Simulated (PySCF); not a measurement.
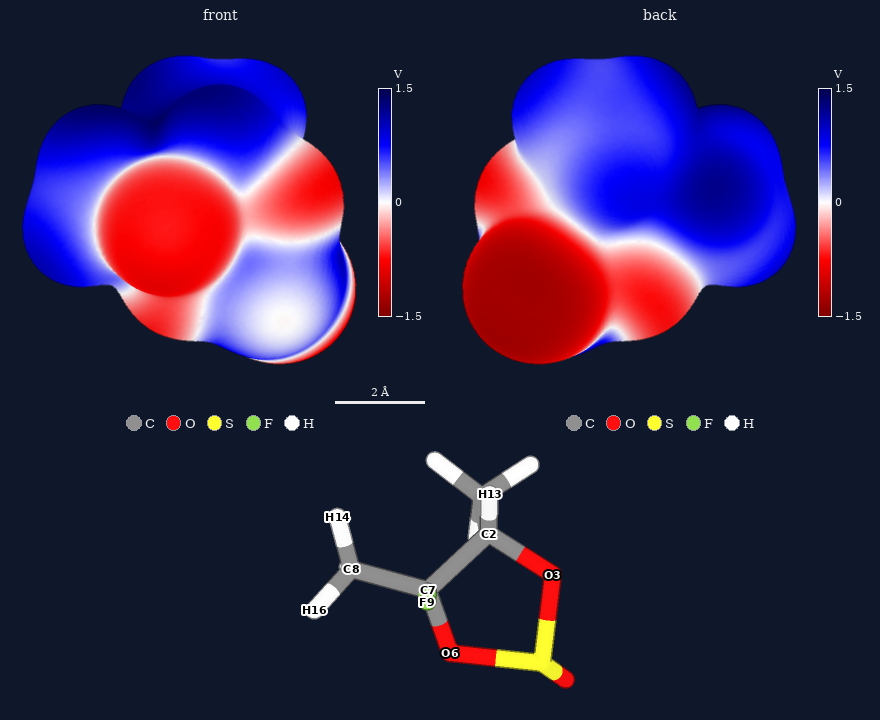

Figure 1: C₄H₇FO₃S. The molecular electrostatic potential painted on the density surface at 0.002 e/bohr³, seen from the front and from behind; red is negative and blue positive. The bare structure is drawn below in the same view.

Geometry: GFN2-xTB.

The calculation used PySCF 2.14.0, PBE0/def2-SVPD, SCF density, gas phase.

```yaml
atoms:
  - { symbol: C, position_ang: [0.2950, 1.5555, -0.4484] }
  - { symbol: C, position_ang: [0.4235, 0.5442, 0.6834] }
  - { symbol: O, position_ang: [1.7585, 0.1240, 0.8169] }
  - { symbol: S, position_ang: [2.1048, -1.3290, 0.0690] }
  - { symbol: O, position_ang: [2.7984, -1.1009, -1.1556] }
  - { symbol: O, position_ang: [0.4669, -1.5532, -0.3361] }
  - { symbol: C, position_ang: [-0.3550, -0.7658, 0.4174] }
  - { symbol: C, position_ang: [-1.7367, -0.6314, -0.1941] }
  - { symbol: F, position_ang: [-0.5064, -1.3850, 1.6675] }
  - { symbol: H, position_ang: [0.5481, 1.0849, -1.3961] }
  - { symbol: H, position_ang: [0.9957, 2.3672, -0.2704] }
  - { symbol: H, position_ang: [-0.7119, 1.9590, -0.4944] }
  - { symbol: H, position_ang: [0.1051, 0.9731, 1.6401] }
  - { symbol: H, position_ang: [-2.3313, 0.0607, 0.3950] }
  - { symbol: H, position_ang: [-1.6531, -0.2838, -1.2179] }
  - { symbol: H, position_ang: [-2.2092, -1.6103, -0.1877] }
```

> Describe the electrostatic potential map.

The most negative region (about −1.3 V) lies over O5, the most positive (about +1.4 V) over C2 and H14. O5 is a likely acceptor of a hydrogen bond.

> What dipole moment does the calculation give?

Its dipole moment is 3.45 D.

The TDDFT PBE0/def2-SVPD run behind this (16 atoms in its input) took 83 s on one thread of Arm Neoverse V1, with a peak memory of 1 GiB. The host was shared, so the time is rough.
